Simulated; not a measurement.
# Run report: SiH$_{5}$ClO$_{2}$, geometry relaxation

The run: geometry relaxation of SiH$_{5}$ClO$_{2}$. Method and program: RKS PBE0-D4/6-31G*.

The input holds or restrains some coordinates. It belongs to a series of runs on one base structure; here: pulled along the bonds that form and break, towards end A. Figures and captions count atoms from 1; the log counts them from 0 in places.

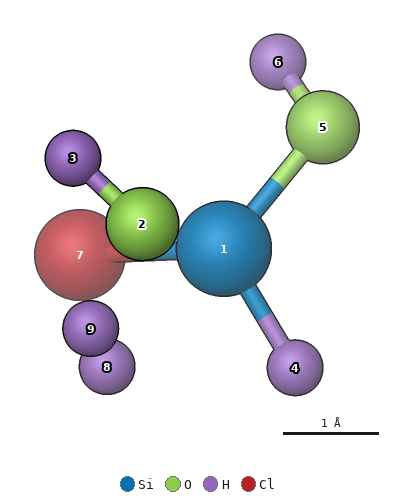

*The input geometry (ball-and-stick view, seen at a tilt; atoms are numbered from 1 in the order of the input).*

Input file
```yaml
crystal:
  periodic: [false, false, false]
  atoms:
    - { symbol: Si, position_ang: [0.0, 0.0, 0.0] }
    - { symbol: O, position_ang: [0.0, 0.0, 2.03] }
    - { symbol: H, position_ang: [-0.9095, -0.2814, 2.3671] }
    - { symbol: H, position_ang: [1.3768, 0.0, -0.4862] }
    - { symbol: O, position_ang: [-0.7913, 1.3709, -0.5594] }
    - { symbol: H, position_ang: [-1.7491, 1.1401, -0.7818] }
    - { symbol: Cl, position_ang: [-1.0032, -1.7381, -0.7093] }
    - { symbol: H, position_ang: [0.6549, -1.5365, 0.555] }
    - { symbol: H, position_ang: [0.5132, -1.2041, 1.4744] }
basis:
  gaussian: { orbitals: "6-31G*" }
hamiltonian:
  xc: pbe0
  dispersion: d4
relax:
  f_tol: 0.15
  max_steps: 25
  restrain:
    - { distance: [0, 7], at: 2.66, k: 30.0 }
    - { distance: [8, 1], at: 2.21, k: 30.0 }
    - { distance: [0, 1], at: 1.68, k: 30.0 }
    - { distance: [8, 7], at: 0.66, k: 30.0 }
```

Launched with:
```bash
dft run input.yaml --threads 1 --pin off --max-ram 2048MiB --backend cpu --events-out ev --progress --plain --runs-dir out
```

What the program printed
```
The last accepted step is kept in [file] (removed where the run ends without a failure and the disk answers)
Engine: dft, aarch64-unknown-linux-gnu
Functional definition: PBE0
  parameter a = 0.25
  parameter kappa = 0.804
  parameter beta = 0.06672455060314922
  exchange = (1 - a)*pbe_x(kappa = kappa, mu = beta*pi^2/3) + a*exact_x
  correlation = pbe_c(beta = beta)
806 factors; integrals over basis functions are off by at most 5.2e-4 eV
mean field evaluation 1: about -24555.8864 eV, gradient 6.0e1 eV
mean field evaluation 2: about -24541.4521 eV, gradient 1.1e2 eV
mean field evaluation 4: about -24562.1408 eV, gradient 5.7e0 eV
mean field evaluation 8: about -24562.2208 eV, gradient 2.5e-1 eV
mean field evaluation 16: about -24562.2210 eV, gradient 2.1e-5 eV
mean field -24562.22096153 eV, -902.6449714649 hartree, gradient 2.1e-5 eV, S^2 0.000000; 0 other end points of the search recorded, 0 dependent functions left out
the calculation of the forces begins
reference -24562.22098471 eV, -902.6449723167 hartree; 26, 26 occupied and 52, 52 virtual orbitals, 806 factors
relax step   1: F+E_penalty+E_count = -24562.38081729 eV  Δ(F+E_penalty+E_count) = +0.000e0 eV  max|allowed force component| = 2.910e0 eV/Å  E_restraint = 24.91421396 eV  max|allowed force component, restraints' pulls added| = 2.409e1 eV/Å  Δτ_max = 0.0000 Å  (27 SCF iters, accepted)
  distance Si 0 - H 7 = 1.7600 Å
  distance H 8 - O 1 = 1.4219 Å
  distance Si 0 - O 1 = 2.0300 Å
  distance H 8 - H 7 = 0.9879 Å
these checks for a lower state are left out or cut short: starts, cluster_reference, orbital_swaps, neighbouring_geometries, increment
806 factors; integrals over basis functions are off by at most 5.8e-4 eV
mean field -24563.31869291 eV, -902.6853123492 hartree, gradient 8.8e-6 eV, S^2 0.000000; 0 other end points of the search recorded, 0 dependent functions left out
[... from here on the field's lines of each further geometry are left out, up to the last ...]
relax step   2: F+E_penalty+E_count = -24563.47327276 eV  Δ(F+E_penalty+E_count) = -1.092e0 eV  max|allowed force component| = 2.871e0 eV/Å  E_restraint = 11.45475944 eV  max|allowed force component, restraints' pulls added| = 1.678e1 eV/Å  Δτ_max = 0.1948 Å  (35 SCF iters, accepted)
relax step   3: F+E_penalty+E_count = -24564.13547684 eV  Δ(F+E_penalty+E_count) = -6.622e-1 eV  max|allowed force component| = 3.994e0 eV/Å  E_restraint = 2.79339995 eV  max|allowed force component, restraints' pulls added| = 1.024e1 eV/Å  Δτ_max = 0.1946 Å  (29 SCF iters, accepted)
relax step   4: F+E_penalty+E_count = -24564.86424478 eV  Δ(F+E_penalty+E_count) = -7.288e-1 eV  max|allowed force component| = 2.989e0 eV/Å  E_restraint = 0.26195607 eV  max|allowed force component, restraints' pulls added| = 4.140e0 eV/Å  Δτ_max = 0.1949 Å  (28 SCF iters, accepted)
relax step   5: F+E_penalty+E_count = -24565.45078557 eV  Δ(F+E_penalty+E_count) = -5.865e-1 eV  max|allowed force component| = 1.341e0 eV/Å  E_restraint = 0.04389632 eV  max|allowed force component, restraints' pulls added| = 1.097e0 eV/Å  Δτ_max = 0.1945 Å  (27 SCF iters, accepted)
relax step   6: F+E_penalty+E_count = -24565.55844623 eV  Δ(F+E_penalty+E_count) = -1.077e-1 eV  max|allowed force component| = 1.195e0 eV/Å  E_restraint = 0.04404836 eV  max|allowed force component, restraints' pulls added| = 8.396e-1 eV/Å  Δτ_max = 0.1998 Å  (28 SCF iters, accepted)
relax step   7: F+E_penalty+E_count = -24565.60258857 eV  Δ(F+E_penalty+E_count) = -4.414e-2 eV  max|allowed force component| = 1.117e0 eV/Å  E_restraint = 0.04897563 eV  max|allowed force component, restraints' pulls added| = 8.963e-1 eV/Å  Δτ_max = 0.2000 Å  (29 SCF iters, accepted)
relax step   8: F+E_penalty+E_count = -24565.59630987 eV  Δ(F+E_penalty+E_count) = +6.279e-3 eV  max|allowed force component| = 1.526e0 eV/Å  E_restraint = 0.30059751 eV  max|allowed force component, restraints' pulls added| = 5.010e0 eV/Å  Δτ_max = 0.1951 Å  (28 SCF iters, rejected (line search))
the calculation of the forces begins
reference -24565.46402547 eV, -902.7641518664 hartree; 26, 26 occupied and 52, 52 virtual orbitals, 806 factors
relax step   9: F+E_penalty+E_count = -24565.62126978 eV  Δ(F+E_penalty+E_count) = -1.868e-2 eV  max|allowed force component| = 1.166e0 eV/Å  E_restraint = 0.04739626 eV  max|allowed force component, restraints' pulls added| = 1.440e-1 eV/Å  Δτ_max = 0.0974 Å  (29 SCF iters, accepted)
```

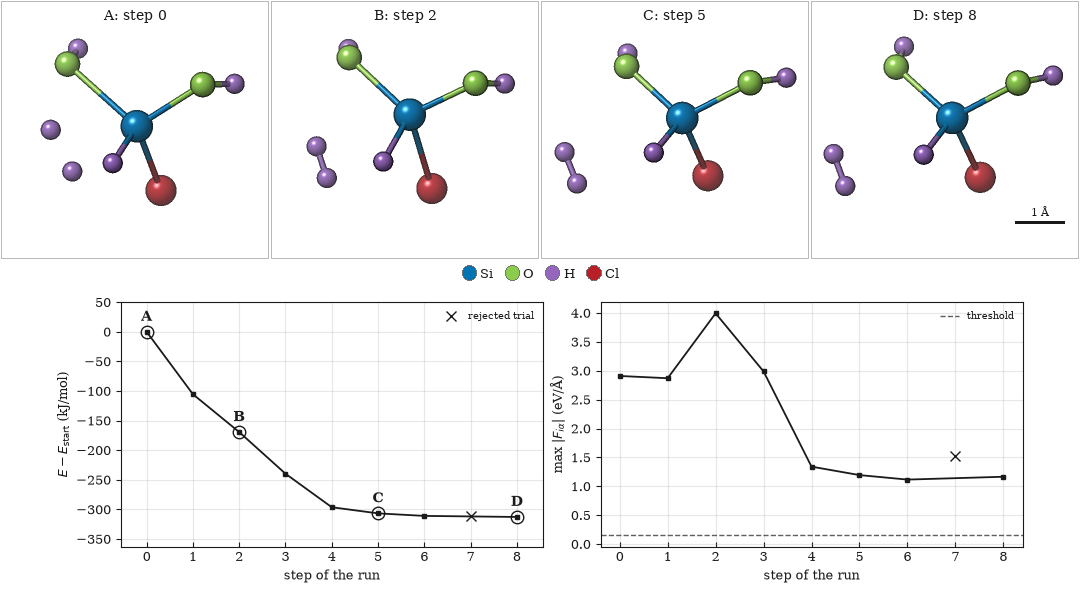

*Frames of the restrained relaxation (ball-and-stick view, seen at a tilt) above the curves, on which the letters mark them (the first geometry is step 0 here and step 1 in the log).*

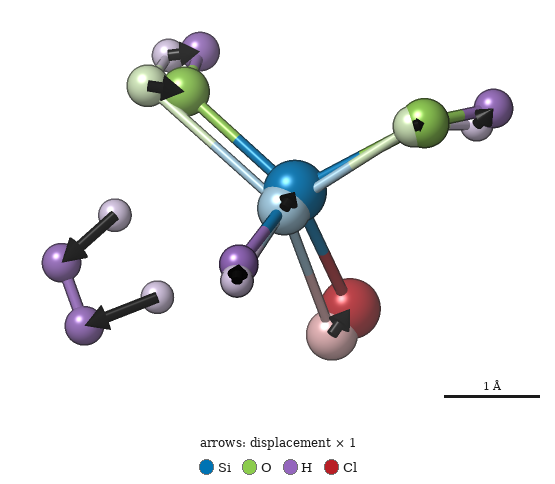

*Start (faint) and end (solid) with the displacements as black arrows, at true length (ball-and-stick view, seen at a tilt). The two geometries are laid on each other by the best rigid fit.*

After 8 geometry steps the energy has fallen by 312.7 kJ/mol. Largest force component: 2.9 eV/Å at the start, 1.2 eV/Å at the end. The line search rejected the trial step at point 7 (counted from 0) and went back. H8 moves most after the best rigid fit: 0.83 Å. By element the largest moves are H 0.83 Å, O 0.39 Å, Cl 0.35 Å, Si 0.23 Å. Distances before and after: Si1–O2 2.030 → 1.661 Å, H8–H9 0.988 → 0.710 Å, Si1–Cl7 2.128 → 2.076 Å, O2–H3 1.010 → 0.965 Å. New bonds form: H8–H9 (0.99 → 0.71 Å). Among the angles that change: Si1–O5–H6 109.5° → 118.6°, Si1–O2–H3 109.5° → 117.0°, O2–Si1–O5 109.5° → 114.5°. (Atoms are counted from 1 in the order of the input.)

```
  distance Si 0 - H 7 = 2.6729 Å
  distance H 8 - O 1 = 2.2194 Å
  distance Si 0 - O 1 = 1.6608 Å
  distance H 8 - H 7 = 0.7104 Å
806 factors; integrals over basis functions are off by at most 9.6e-4 eV
mean field -24565.46400155 eV, -902.7641509876 hartree, gradient 6.7e-6 eV, S^2 0.000000; 1 other end points of the search recorded, 0 dependent functions left out
the calculation of the forces begins
reference -24565.46402547 eV, -902.7641518664 hartree; 26, 26 occupied and 52, 52 virtual orbitals, 806 factors
Total energy: -24565.62129369 eV, -902.7699313671 hartree
Atom 0 at    -0.196272     0.093349     0.066899 Å, force    -0.274988     0.179735     0.403598 eV/Å
Atom 1 at    -0.232712     0.067198     1.727109 Å, force    -0.139534     0.197181    -0.503737 eV/Å
Atom 2 at    -1.087832    -0.094213     2.143694 Å, force     0.000073     0.024898     0.004440 eV/Å
Atom 3 at     1.207123     0.008195    -0.340732 Å, force    -0.000124     0.058438    -0.033293 eV/Å
Atom 4 at    -0.837219     1.447125    -0.605808 Å, force    -0.001710     0.057958    -0.023304 eV/Å
Atom 5 at    -1.774939     1.450974    -0.831145 Å, force     0.036961    -0.026372     0.022008 eV/Å
Atom 6 at    -1.306372    -1.506596    -0.651347 Å, force     0.028424     0.031662     0.018737 eV/Å
Atom 7 at     1.221876    -2.020855     0.881259 Å, force     0.449305    -0.907682    -1.054651 eV/Å
Atom 8 at     1.098146    -1.694275     1.499871 Å, force    -0.098408     0.384181     1.166203 eV/Å
Dipole moment:    -0.381774     0.118981     0.126707 e Å
```

Trajectory as extended XYZ (Å, eV, eV/Å), 9 frames, from step=1 to step=9
```
9
Properties=species:S:1:pos:R:3:forces:R:3 step=1 energy=-24562.38082
Si    0.0000    0.0000    0.0000   -0.2296  -0.7661   2.1855
O     0.0000    0.0000    2.0300   -2.1014   0.3820  -1.7505
H    -0.9095   -0.2814    2.3671    1.4249   0.6853  -0.5998
H     1.3768    0.0000   -0.4862    0.0962   0.7240  -0.1279
O    -0.7913    1.3709   -0.5594   -1.5037  -1.5867   0.0825
H    -1.7491    1.1401   -0.7818    1.6647   0.6397   0.3937
Cl   -1.0032   -1.7381   -0.7093   -1.2404   0.9622  -0.9091
H     0.6549   -1.5365    0.5550    1.0369  -0.2755   2.9103
H     0.5132   -1.2041    1.4744    0.8525  -0.7649  -2.1848
9
Properties=species:S:1:pos:R:3:forces:R:3 step=2 energy=-24563.47327
Si   -0.0420    0.0967    0.0400    0.4005  -1.9045   2.8712
O    -0.0576    0.1099    1.9899   -1.5963   0.4781  -2.7082
H    -0.9042   -0.2752    2.3636    1.1167   0.6767  -0.7809
H     1.3667    0.0099   -0.4834   -0.6489   0.4902   0.4334
O    -0.8121    1.3899   -0.5679   -1.3555  -0.2175  -0.3504
H    -1.7451    1.1441   -0.7809    0.7634   0.5777   0.1216
Cl   -1.0103   -1.7178   -0.7133   -0.4271   1.5450  -0.1979
H     0.7248   -1.6807    0.6658    0.6312  -0.2947   1.7704
H     0.5716   -1.3258    1.3761    1.1159  -1.3511  -1.1592
9
Properties=species:S:1:pos:R:3:forces:R:3 step=3 energy=-24564.13548
Si   -0.0960    0.2092    0.1007    2.1479  -3.9941   2.7671
O    -0.1282    0.2358    1.9154   -1.4187  -0.3292  -2.4346
H    -0.8902   -0.2645    2.3458    1.2782   0.8826  -1.0157
H     1.3437    0.0145   -0.4664   -1.2851   0.6677   0.8577
O    -0.8360    1.4127   -0.5830   -1.5168   1.6050  -0.9731
H    -1.7463    1.1526   -0.7835   -0.2067   0.4589  -0.2054
Cl   -1.0066   -1.6841   -0.7056   -0.2134   1.8315   0.2491
H     0.7943   -1.8319    0.7396    0.9814  -1.6210  -1.3996
H     0.6571   -1.4935    1.3267    0.2332   0.4987   2.1546
9
Properties=species:S:1:pos:R:3:forces:R:3 step=4 energy=-24564.86425
Si   -0.0982    0.2515    0.1322    0.5875  -2.9888   0.8706
O    -0.1801    0.3044    1.8281   -0.9758  -0.6725  -0.8260
H    -0.8659   -0.2466    2.3046    1.0557   0.8674  -0.9631
H     1.2824    0.0466   -0.4214   -0.4313   0.5820   0.5950
O    -0.8642    1.4424   -0.6013   -0.5900   1.0203  -0.4958
H    -1.7659    1.1711   -0.7955   -0.4408   0.2824  -0.2539
Cl   -1.0206   -1.6177   -0.6932   -0.0484   1.6306   0.4442
H     0.8788   -1.9986    0.7950    0.8149  -1.5311  -1.3511
H     0.7256   -1.6022    1.3414    0.0283   0.8096   1.9801
9
Properties=species:S:1:pos:R:3:forces:R:3 step=5 energy=-24565.45079
Si   -0.1278    0.2053    0.0857   -0.4961  -0.9213   0.1615
O    -0.1775    0.2648    1.7413   -0.7782  -0.5511   0.0946
H    -0.8578   -0.2470    2.2405    0.6957   0.6000  -0.6774
H     1.2549    0.1306   -0.3669    0.2307   0.1349   0.0435
O    -0.8833    1.4621   -0.6223   -0.1289   0.2178  -0.1244
H    -1.7955    1.2309   -0.8286   -0.2302   0.2530  -0.1588
Cl   -1.1413   -1.5155   -0.7019    0.2431   0.7910   0.4220
H     0.9627   -2.0917    0.8866    0.4422  -1.1643  -1.1021
H     0.8573   -1.6887    1.4553    0.0217   0.6400   1.3411
9
Properties=species:S:1:pos:R:3:forces:R:3 step=6 energy=-24565.55845
Si   -0.1386    0.1483    0.0389   -0.9979   0.4615   0.6325
O    -0.1634    0.1421    1.7004   -0.0203   0.2348  -0.4554
H    -0.9328   -0.2392    2.1395   -0.0415   0.0671  -0.0766
H     1.2718    0.1347   -0.3542   -0.0116   0.0282  -0.1541
O    -0.9059    1.4518   -0.6188   -0.2672   0.0375  -0.2277
H    -1.8474    1.4149   -0.8868    0.8396  -0.1747   0.3154
Cl   -1.2412   -1.4834   -0.6110    0.0844  -0.1144  -0.1113
H     1.0948   -2.0499    0.9231    0.4982  -0.9057  -1.1180
H     0.9545   -1.7682    1.5586   -0.0838   0.3656   1.1950
9
Properties=species:S:1:pos:R:3:forces:R:3 step=7 energy=-24565.60259
Si   -0.1934    0.1094    0.0734    0.1217   0.2160   0.4135
O    -0.2117    0.0800    1.7331   -1.0711   0.0236  -0.0547
H    -1.0824   -0.1217    2.1498    0.8963   0.2318  -0.3973
H     1.2051    0.0491   -0.3638   -0.0005   0.0078   0.0599
O    -0.8402    1.4561   -0.5980   -0.3707   0.1202  -0.1212
H    -1.7741    1.4215   -0.8517    0.2010   0.0496   0.0624
Cl   -1.2668   -1.5021   -0.6381   -0.1438  -0.1170  -0.0652
H     1.1341   -2.0615    0.8928    0.2674  -0.9977  -1.0145
H     1.1213   -1.6799    1.4923    0.0998   0.4657   1.1171
9
Properties=species:S:1:pos:R:3:forces:R:3 step=8 energy=-24565.59631 accepted=F
Si   -0.1939    0.1048    0.0628   -0.0903   0.3404   0.3881
O    -0.2039    0.0975    1.7230   -0.4279   0.0819  -0.3382
H    -1.0487   -0.1176    2.1484    0.2180   0.1035  -0.0958
H     1.2129    0.0517   -0.3573   -0.0815  -0.0127  -0.0142
O    -0.8517    1.4514   -0.6098   -0.2884   0.0452  -0.1137
H    -1.7891    1.4412   -0.8591    0.3196  -0.0386   0.1159
Cl   -1.2993   -1.5029   -0.6262   -0.0186  -0.0340  -0.0231
H     1.2934   -1.9862    0.8531   -0.4619   0.0740   1.5257
H     0.9720   -1.7890    1.5548    0.8311  -0.5598  -1.4446
9
Properties=species:S:1:pos:R:3:forces:R:3 step=9 energy=-24565.62127
Si   -0.1963    0.0933    0.0669   -0.2750   0.1797   0.4036
O    -0.2327    0.0672    1.7271   -0.1395   0.1972  -0.5037
H    -1.0878   -0.0942    2.1437    0.0001   0.0249   0.0044
H     1.2071    0.0082   -0.3407   -0.0001   0.0584  -0.0333
O    -0.8372    1.4471   -0.6058   -0.0017   0.0580  -0.0233
H    -1.7749    1.4510   -0.8311    0.0370  -0.0264   0.0220
Cl   -1.3064   -1.5066   -0.6513    0.0284   0.0317   0.0187
H     1.2219   -2.0209    0.8813    0.4493  -0.9077  -1.0547
H     1.0981   -1.6943    1.4999   -0.0984   0.3842   1.1662
```

Summary

```json
{"quantity": "outcome", "value": "converged under the restraints of the input"}
{"quantity": "total energy", "value": "−24565.6213 eV"}
{"quantity": "mean-field energy", "value": "−24565.4640 eV"}
{"quantity": "largest force (length of the vector) at the end, held atoms and coordinates included", "value": "1.462 eV/Å"}
{"quantity": "hardware", "value": "1 thread of Arm Neoverse V1, 24 GiB of memory available, shared host"}
{"quantity": "wall time", "value": "37 s"}
{"quantity": "peak memory", "value": "0.15 GiB"}
```
